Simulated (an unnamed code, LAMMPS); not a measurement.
# Hybrid functionals on glassy CaAl2Si2O8 (130 atoms), part 3 of 4

Aim: see how levels and forces of glassy CaAl2Si2O8 (130 atoms) change from semilocal to hybrid functionals, and at what cost.

unnamed code; Kohn-Sham DFT, PBE, PAW (set soft_2), plane waves.

The cell: 20 Al, 10 Ca, 80 O and 20 Si. The quench rate of 10 K/ps far exceeds what a furnace or splat quench reaches. The starting topology of bonds comes from the classical model. The Brillouin zone is sampled at Γ only, in a cell whose shortest periodic width is 12 Å.

So far. Step 6 (Functional LDA): Forces differ from the reference by 143 meV/Å r.m.s., 12 % of their size; the pressure by -7.4 GPa and the gap by -0.18 eV. Step 7 (Functional PBE0): Forces differ from the reference by 160 meV/Å r.m.s., 13 % of their size; the pressure by -4.6 GPa and the gap by +2.4 eV.

## 8. Functional PBEsol

PBEsol restores the gradient expansion of exchange for slowly varying densities and usually gives shorter bonds in solids than PBE.

This step: Kohn-Sham DFT, PBEsol, PAW (set soft_2), plane waves (unnamed code).

Contents of input.yaml:

```yaml
crystal:
  lattice:
    - [11.9487, 0.0, 0.0]
    - [0.0, 11.9487, 0.0]
    - [0.0, 0.0, 11.9487]
  atoms:
    [... the 130 atom lines of step 3 ...]
kpoints:
  mp_grid: { grid: [1, 1, 1] }
hamiltonian:
  xc: pbesol
scf:
  occupations: { method: fixed }
output:
  forces: true
  stress: true
  populations: true
  dos:
    method: { smearing: { sigma: 0.08 } }
    de: 0.1
    projected: { site_lists: { Al: [Al], Ca: [Ca], O: [O], Si: [Si] } }
  eigenvalues: true
```

Run with:

```
dft run input.yaml --threads 5 --pin off --max-ram 81920MiB --backend cuda --events-out ev --progress --plain --runs-dir out
```

Numbers of over 12 decimals in the logs are rounded to 6 here.

The program printed:

```text
[...]
GPU FFT provider: cuFFT
GPU libraries: cuBLAS 13.8.2, cuFFT 12.4.0, cuSOLVER 12.3.4
Crystal: 130 atoms, lattice volume = 1705.933 Å³
Basis set: ecut = 420 eV, 33371 PW (Γ), exchange–correlation on 160×160×160 points (8 copies of the dense FFT grid, shifted against one another)
Bands: 490, of which v1, the nominal top of the filled ones, is band 360 counted from 1 (359 counted from 0)
Symmetry: 1 space group operations
[...]
k-points: 1
[...]
GPU buffer pool allocated for 512000 grid points (all kernels)
[...]
SCF iter   1: F=—  HF=-85890.299083 eV  |F-HF|=—  |Δ(HF+E_count)|=         —  Δρ=1.20e-2  dr2=1.99e0  ethr=1.77e-3  ⟨swp⟩=7.0  Hψ=2101  notcnv=0  defer=128
[...]
SCF iter   9: F=—  HF=-85889.760611 eV  |F-HF|=—  |Δ(HF+E_count)|=   6.81e-7  Δρ=3.66e-6  dr2=2.23e-7  ethr=1.35e-10  ⟨swp⟩=2.0  Hψ=690  notcnv=0  defer=128
SCF iter  10: F=-85889.760611 eV  HF=-85889.760611 eV  |F-HF|=3.78e-8  |Δ(HF+E_count)|=   1.30e-7  Δρ=1.03e-6  dr2=2.72e-8  ethr=1.39e-11  ⟨swp⟩=20.0  Hψ=3735  notcnv=0
SCF 1 converged in 10 iterations: F = -85889.760611 eV  dr2 = 2.72e-8
[...]
SCF converged after 10 iterations
Free energy (F): -85889.760611 eV
[...]
Internal energy: -85889.760611 eV  (E = F + TS)
E sigma→0 (E₀):  -85889.760611 eV
Fermi energy:    4.439223 eV
[...]
Σ components = -85889.760611   (vs F -85889.760611, Δ=0.00e0)
--- Forces (eV/Å), atoms counted from 1 ---
  atom   1  Al    -1.47886218     0.12911912     0.38661745
  atom   2  Al     0.07056189     0.63068244     0.01968958
  atom   3  Al     2.70769437    -2.49106349    -3.42169039
  atom   4  Al    -0.66111324    -0.15281441     0.26075675
[...]
atom 130  Si    -0.22678687    -1.13061455    -1.64340519
  max |Σ_I F_I| component: 2.61e-4 eV/Å
--- Stress (GPa, compression-positive) ---
        0.968875       0.421500       0.196729
        0.421508       0.528015       0.152568
        0.196731       0.152563       1.438525
  P = ⅓ Tr σ = 0.9785 GPa (9.785 kbar)
--- Band table (eV) ---
[...]
--- Löwdin populations: 130 sites ---
  site symbol       q [e]
     0     Al      1.6815
     1     Al      1.6850
     2     Al      1.7360
[...]
129     Si      2.2688
  spilling = 0.012261 (of n_electrons = 720.000000)
```

Run time: 3.8 s. Hardware: 1 × NVIDIA H100 80GB HBM3 with 5 threads of AMD EPYC 7R13 (Zen 3), shared host; peak memory 1.2 GiB; 5.5 s of CPU time.

That memory is the host's; the program planned up to 5 GiB on the GPU.

Forces differ from the reference by 45 meV/Å r.m.s., 3.8 % of their size; the pressure by -3.0 GPa and the gap by -0.082 eV.

## 9. Functional B3LYP

B3LYP mixes in a fifth of exact exchange at all ranges, with LYP correlation.

This step: Kohn-Sham DFT, B3LYP, PAW (set soft_2), plane waves (unnamed code).

input.yaml: that of step 8 with these lines changed.

```diff
@@ -10,3 +10,3 @@
 hamiltonian:
-  xc: pbesol
+  xc: b3lyp
 scf:
```

The program printed:

```text
[...]
GPU FFT provider: cuFFT
GPU libraries: cuBLAS 13.8.2, cuFFT 12.4.0, cuSOLVER 12.3.4
Crystal: 130 atoms, lattice volume = 1705.933 Å³
Basis set: ecut = 420 eV, 33371 PW (Γ), exchange–correlation on 160×160×160 points (8 copies of the dense FFT grid, shifted against one another)
Bands: 490, of which v1, the nominal top of the filled ones, is band 360 counted from 1 (359 counted from 0)
Symmetry: 1 space group operations
[...]
k-points: 1
[...]
GPU buffer pool allocated for 512000 grid points (all kernels)
[...]
SCF iter   1: F=—  HF=-87541.433676 eV  |F-HF|=—  |Δ(HF+E_count)|=         —  Δρ=1.43e-2  dr2=2.24e0  ethr=1.77e-3  ⟨swp⟩=10.0  Hψ=3650  notcnv=0  reapply=1
[...]
SCF iter   4: F=—  HF=-87540.789480 eV  |F-HF|=—  |Δ(HF+E_count)|=   2.31e-3  Δρ=6.57e-4  dr2=4.03e-3  ethr=1.58e-6  ⟨swp⟩=3.0  Hψ=1302  notcnv=0
SCF iter   5: F=-87540.789855 eV  HF=-87540.789956 eV  |F-HF|=1.01e-4  |Δ(HF+E_count)|=   4.76e-4  Δρ=1.60e-4  dr2=3.12e-4  ethr=5.60e-7  ⟨swp⟩=4.0  Hψ=1297  notcnv=0
SCF 1 stopped early in 5 iterations: F = -87540.789855 eV  dr2 = 3.12e-4
[...]
GPU FFT provider: cuFFT
GPU libraries: cuBLAS 13.8.2, cuFFT 12.4.0, cuSOLVER 12.3.4
[...]
GPU buffer pool allocated for 512000 grid points (all kernels)
[...]
Frozen-core exchange: fock
SCF iter   1: F=—  HF=-87600.411918 eV  |F-HF|=—  |Δ(HF+E_count)|=         —  Δρ=5.55e-3  dr2=5.95e-1  ethr=4.33e-7  ⟨swp⟩=11.0  Hψ=3572  notcnv=0  reapply=1
[...]
SCF iter   6: F=—  HF=-87600.356453 eV  |F-HF|=—  |Δ(HF+E_count)|=   1.89e-3  Δρ=1.51e-4  dr2=3.61e-4  ethr=8.48e-9  ⟨swp⟩=6.0  Hψ=2013  notcnv=0
SCF iter   7: F=-87600.356340 eV  HF=-87600.356349 eV  |F-HF|=9.49e-6  |Δ(HF+E_count)|=   1.03e-4  Δρ=2.86e-5  dr2=1.65e-5  ethr=8.48e-9  ⟨swp⟩=4.0  Hψ=1607  notcnv=0
SCF 2 stopped early in 7 iterations: F = -87600.356340 eV  dr2 = 1.65e-5
[...]
hybrid outer 1: dexx = +1.815e-1 eV, tail = 1.30e-4 eV
GPU FFT provider: cuFFT
GPU libraries: cuBLAS 13.8.2, cuFFT 12.4.0, cuSOLVER 12.3.4
GPU buffer pool allocated for 512000 grid points (all kernels)
[...]
Frozen-core exchange: fock
SCF iter   1: F=—  HF=-87600.355204 eV  |F-HF|=—  |Δ(HF+E_count)|=         —  Δρ=3.11e-5  dr2=1.14e-5  ethr=9.00e-8  ⟨swp⟩=8.0  Hψ=1302  notcnv=0
[...]
SCF iter   5: F=-87600.355202 eV  HF=-87600.355202 eV  |F-HF|=1.31e-9  |Δ(HF+E_count)|=   2.25e-8  Δρ=4.06e-7  dr2=2.97e-9  ethr=1.09e-11 (applied; sched 1.04e-11)  ⟨swp⟩=3.0  Hψ=1255  notcnv=0
SCF 3 converged in 5 iterations: F = -87600.355202 eV  dr2 = 2.97e-9
[...]
Free energy (F): -87600.355202 eV
Frozen-core exchange: fock
[...]
Internal energy: -87600.355202 eV  (E = F + TS)
E sigma→0 (E₀):  -87600.355202 eV
Fermi energy:    3.360503 eV
[...]
Σ components = -87600.355202   (vs F -87600.355202, Δ=0.00e0)
--- Forces (eV/Å), atoms counted from 1 ---
  atom   1  Al    -1.50379766     0.10405078     0.39151503
  atom   2  Al    -0.04002404     0.66258315    -0.00108103
  atom   3  Al     2.76091565    -2.49356754    -3.39190882
  atom   4  Al    -0.79288271    -0.19279757     0.26330514
[...]
atom 130  Si    -0.25960519    -1.14451111    -1.56896646
  max |Σ_I F_I| component: 3.05e-4 eV/Å
--- Stress (GPa, compression-positive) ---
        1.184526       0.337033       0.227947
        0.337013       0.917829       0.244900
        0.227945       0.244913       1.667839
  P = ⅓ Tr σ = 1.2567 GPa (12.567 kbar)
--- Band table (eV) ---
[...]
--- Löwdin populations: 130 sites ---
  site symbol       q [e]
     0     Al      1.5928
     1     Al      1.6006
     2     Al      1.6502
[...]
129     Si      2.1740
  spilling = 0.011628 (of n_electrons = 720.000000)
```

Elapsed: 54 s, on 1 × NVIDIA H100 80GB HBM3 with 5 threads; peak memory 5.4 GiB; 3 min of CPU time.

That memory is the host's; the program planned up to 5.8 GiB on the GPU.

Forces differ from the reference by 153 meV/Å r.m.s., 13 % of their size; the pressure by -2.8 GPa and the gap by +1.9 eV.

## 10. All settings compared

Each row is set against the plane-wave reference (Kohn-Sham DFT, PBE, PAW (set soft_2), plane waves; r.m.s. force component 1.20 eV/Å). Times are for 1 × NVIDIA H100 80GB HBM3 with 5 threads of AMD EPYC 7R13 (Zen 3), shared host. The reference's time includes grids, which some other runs skip.

| run | Δ force, r.m.s. (meV/Å) | share of r.m.s. force (%) | Δ pressure (GPa) | Δ gap (eV) | cycles | time | host memory (GiB) | planned on the GPU (GiB) |
| --- | --- | --- | --- | --- | --- | --- | --- | --- |
| reference | - | - | - | - | 9 | 4 s | 1.2 | 5 |
| functional HSE06 | 158 | 13.1 | -4.48 | 1.61 | 15 | 53 s | 5.4 | 5.8 |
| functional r2SCAN (500 eV) | 127 | 10.6 | -4.53 | 0.536 | 9 | 3.6 s | 1.5 | 5.9 |
| functional LDA | 143 | 11.9 | -7.35 | -0.180 | 10 | 2.2 s | 1.2 | 5 |
| functional PBE0 | 160 | 13.4 | -4.58 | 2.37 | 17 | 53 s | 5.4 | 5.8 |
| functional PBEsol | 45.4 | 3.78 | -3.04 | -0.0823 | 10 | 3.8 s | 1.2 | 5 |
| functional B3LYP | 153 | 12.7 | -2.76 | 1.94 | 17 | 54 s | 5.4 | 5.8 |

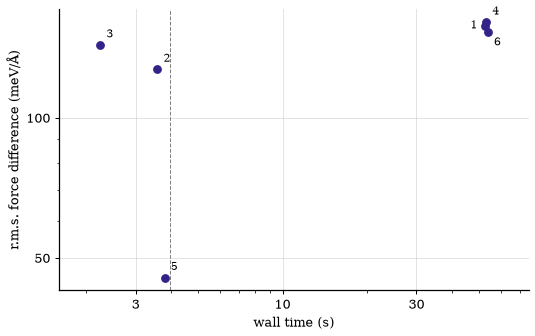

Force difference from the reference against wall time; the dashed line marks the reference's time. Points: 1 functional HSE06; 2 functional r2SCAN (500 eV); 3 functional LDA; 4 functional PBE0; 5 functional PBEsol; 6 functional B3LYP.

## 11. The reference in detail

The comparisons rest on this run, so its electronic structure is set out here.

Neighbours are counted within 2.33 Å (O-Al), 2.12 Å (O-Si), 2.88 Å (O-Ca).

Length of the force by element and coordination:

| element | coordination | atoms | mean length of the force (eV/Å) | spread | least | most |
| --- | --- | --- | --- | --- | --- | --- |
| Al | all | 20 | 1.65 | 0.950 | 0.631 | 5.08 |
| Al | 4 | 17 | 1.67 | 1.03 | 0.631 | 5.08 |
| Al | 5 | 3 | 1.56 | 0.0249 | 1.53 | 1.59 |
| Ca | all | 10 | 0.903 | 0.392 | 0.556 | 1.88 |
| Ca | 4 | 3 | 0.662 | 0.0885 | 0.556 | 0.772 |
| Ca | 5 | 7 | 1.01 | 0.425 | 0.604 | 1.88 |
| O | all | 80 | 1.73 | 1.06 | 0.170 | 5.60 |
| O | 2 | 34 | 1.54 | 0.854 | 0.479 | 3.88 |
| O | 3 | 42 | 1.86 | 1.22 | 0.170 | 5.60 |
| O | 4 | 4 | 2.01 | 0.267 | 1.57 | 2.27 |
| Si | all | 20 | 2.55 | 1.00 | 0.273 | 4.38 |

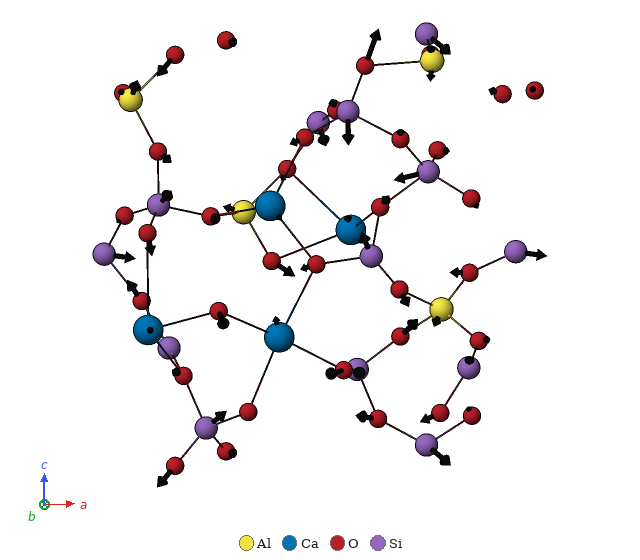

Forces as arrows; the longest in the cell is 5.60 eV/Å. Drawn is a slice 4 Å thick, seen along the normal of the ac plane. Bonds to atoms that aren't drawn are left out.

Löwdin charges by element and coordination (they lack the spilled electrons, 0.067 e an atom on average):

| element | coordination | atoms | mean charge (e) | spread | least | most |
| --- | --- | --- | --- | --- | --- | --- |
| Al | all | 20 | 1.32 | 0.0422 | 1.18 | 1.38 |
| Al | 4 | 17 | 1.31 | 0.0445 | 1.18 | 1.38 |
| Al | 5 | 3 | 1.32 | 0.0249 | 1.29 | 1.34 |
| Ca | all | 10 | 1.80 | 0.0125 | 1.78 | 1.82 |
| Ca | 4 | 3 | 1.80 | 0.0127 | 1.79 | 1.82 |
| Ca | 5 | 7 | 1.79 | 0.0122 | 1.78 | 1.81 |
| O | all | 80 | -0.874 | 0.0707 | -1.11 | -0.771 |
| O | 2 | 34 | -0.838 | 0.0461 | -0.999 | -0.771 |
| O | 3 | 42 | -0.894 | 0.0628 | -1.03 | -0.775 |
| O | 4 | 4 | -0.970 | 0.127 | -1.11 | -0.806 |
| Si | all | 20 | 1.72 | 0.0425 | 1.60 | 1.77 |

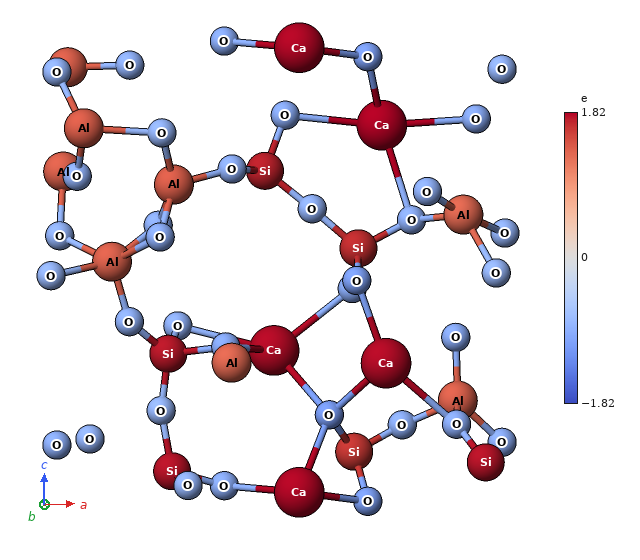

Atoms coloured by Löwdin charge. Drawn is a slice 4 Å thick, seen along the normal of the ac plane. Bonds to atoms that aren't drawn are left out.

States in the cell by windows of 1 eV, zero at the Fermi level; the larger projections on atomic orbitals stand beside the total:

| from (eV) | to (eV) | total | O p |
| --- | --- | --- | --- |
| -14 | -11 | 0.0 | 0.0 |
| -11 | -10 | 2.0 | 1.3 |
| -10 | -9 | 6.8 | 4.6 |
| -9 | -8 | 8.8 | 6.1 |
| -8 | -7 | 19.8 | 14.3 |
| -7 | -6 | 33.5 | 25.4 |
| -6 | -5 | 42.3 | 32.9 |
| -5 | -4 | 63.0 | 51.4 |
| -4 | -3 | 83.4 | 73.3 |
| -3 | -2 | 90.7 | 83.8 |
| -2 | -1 | 92.2 | 87.6 |
| -1 | 0 | 36.4 | 34.8 |
| 0 | 1 | 1.3 | 1.2 |
| 1 | 3 | 0.0 | 0.0 |
| 3 | 4 | 2.2 | 0.1 |
| 4 | 5 | 24.5 | 1.3 |

The curve was stored every 0.100 eV, coarse against its broadening of 0.08 eV, so these counts are rough.

With fixed occupations the program's Fermi level is the highest filled level; weight inside the gap is the broadening of levels at its edges.

Between -26 and -14 eV lie 220 more states.

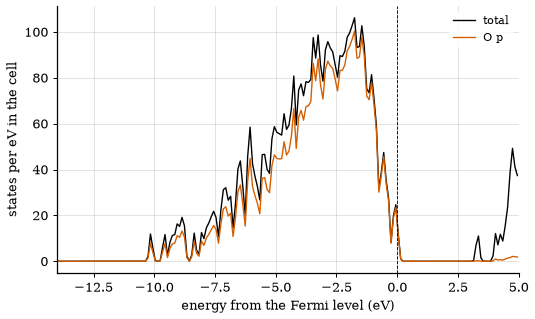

Total and projected density of states, with the broadening of the input.

The levels nearest the highest filled one (over half full), pooled over k-points and spins:

| level less the highest filled one (eV) | occupation |
| --- | --- |
| -0.465 | 2 |
| -0.382 | 2 |
| -0.358 | 2 |
| -0.142 | 2 |
| -0.0875 | 2 |
| 0 | 2 |
| 3.31 | 0 |
| 4.06 | 0 |
| 4.27 | 0 |
| 4.46 | 0 |
| 4.55 | 0 |
| 4.64 | 0 |

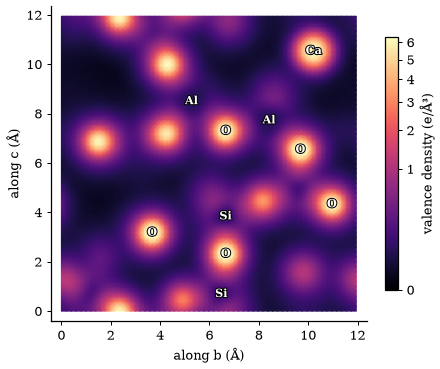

Valence density in the bc plane at fractional x = 0.251, with atoms of Al and Ca and O and Si within 0.2 Å of it. It is the smooth field of the valence electrons, not physical close to the nuclei. The colour scale is stretched toward low values.

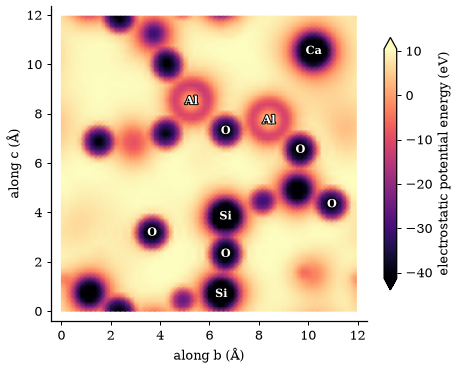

Electrostatic potential energy in the bc plane at fractional x = 0.251, with atoms of Al and Ca and O and Si within 0.2 Å of it. With pseudopotentials it is smooth inside the atoms' cores, unlike the true potential.

Mean Löwdin charges: Al +1.32, Ca +1.80, O -0.87, Si +1.72 e (they miss 1.2 % of the electrons, so they add up to more than the cell's charge).

## 12. Local order

These statistics describe the geometry on which the runs were made.

Density 2.71 g/cm³, 13.12 Å³ an atom.

g(r), total and by pair (bins of 0.2 Å):

| r (Å) | total | O-O | O-Al | O-Si | O-Ca | Al-Al | Al-Si |
| --- | --- | --- | --- | --- | --- | --- | --- |
| 1.50 | 0.96 | 0.00 | 0.17 | 4.89 | 0.00 | 0.00 | 0.00 |
| 1.70 | 3.05 | 0.00 | 8.02 | 8.11 | 0.00 | 0.00 | 0.00 |
| 1.90 | 0.44 | 0.00 | 2.31 | 0.00 | 0.00 | 0.00 | 0.00 |
| 2.10 | 0.09 | 0.00 | 0.47 | 0.00 | 0.00 | 0.00 | 0.00 |
| 2.30 | 0.28 | 0.04 | 0.16 | 0.00 | 2.49 | 0.00 | 0.00 |
| 2.50 | 0.93 | 1.67 | 0.20 | 0.00 | 2.83 | 0.00 | 0.00 |
| 2.70 | 1.45 | 3.39 | 0.12 | 0.00 | 1.07 | 1.81 | 0.00 |
| 2.90 | 0.76 | 1.58 | 0.00 | 0.00 | 0.49 | 2.00 | 0.60 |
| 3.10 | 1.07 | 1.17 | 0.52 | 0.22 | 0.79 | 3.18 | 3.48 |
| 3.30 | 1.01 | 0.76 | 0.57 | 0.90 | 0.77 | 4.67 | 2.69 |
| 3.50 | 0.95 | 0.73 | 1.27 | 1.13 | 0.70 | 0.00 | 0.14 |
| 3.70 | 0.88 | 0.46 | 1.52 | 1.02 | 0.88 | 0.24 | 0.37 |
| 3.90 | 1.10 | 0.76 | 1.48 | 1.45 | 1.29 | 0.88 | 0.77 |
| 4.10 | 1.21 | 0.69 | 1.67 | 2.17 | 0.91 | 0.60 | 1.10 |
| 4.30 | 1.19 | 0.91 | 1.40 | 1.70 | 1.10 | 0.90 | 0.82 |
| 4.50 | 0.97 | 0.80 | 1.18 | 1.12 | 1.10 | 0.84 | 1.25 |
| 4.70 | 0.93 | 0.96 | 1.04 | 0.63 | 1.46 | 0.91 | 0.84 |
| 4.90 | 1.10 | 1.42 | 0.74 | 0.72 | 1.42 | 0.84 | 1.21 |
| 5.10 | 0.98 | 1.49 | 0.52 | 0.62 | 0.88 | 0.92 | 0.85 |
| 5.30 | 0.91 | 1.26 | 0.59 | 0.68 | 0.64 | 1.20 | 0.86 |
| 5.50 | 1.01 | 1.07 | 0.88 | 1.00 | 0.81 | 1.23 | 1.00 |
| 5.70 | 0.94 | 1.03 | 0.99 | 0.81 | 0.84 | 0.53 | 1.35 |
| 5.90 | 1.02 | 0.85 | 1.05 | 1.24 | 0.95 | 0.97 | 1.46 |

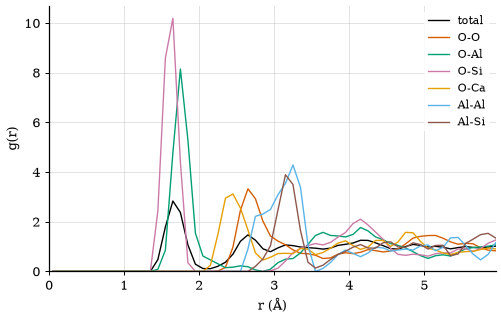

Pair distribution functions, lightly smoothed.

Bonds by pair of elements; cutoffs follow the first minimum of g(r), held within bounds set by covalent radii, and pairs that aren't listed don't count as bonded:

| pair A-B | cutoff (Å) | bonds | mean length (Å) | spread (Å) | shortest (Å) | B about A | A about B |
| --- | --- | --- | --- | --- | --- | --- | --- |
| O-Al | 2.33 | 83 | 1.79 | 0.12 | 1.60 | 1.04 | 4.15 |
| O-Si | 2.12 | 80 | 1.62 | 0.051 | 1.50 | 1 | 4 |
| O-Ca | 2.88 | 47 | 2.49 | 0.144 | 2.23 | 0.588 | 4.7 |

(Part 3 of 4 ends here.)

[Logs are printed without paths, hosts, clocks, repeated set-up lines and the standing remarks that a program may print on its own settings, such as how far it seeks lower states.]

[Hosts, paths, dates, database ids (printed as entryN), source tags and the programs' standing remarks are cut or masked in the printed files.]
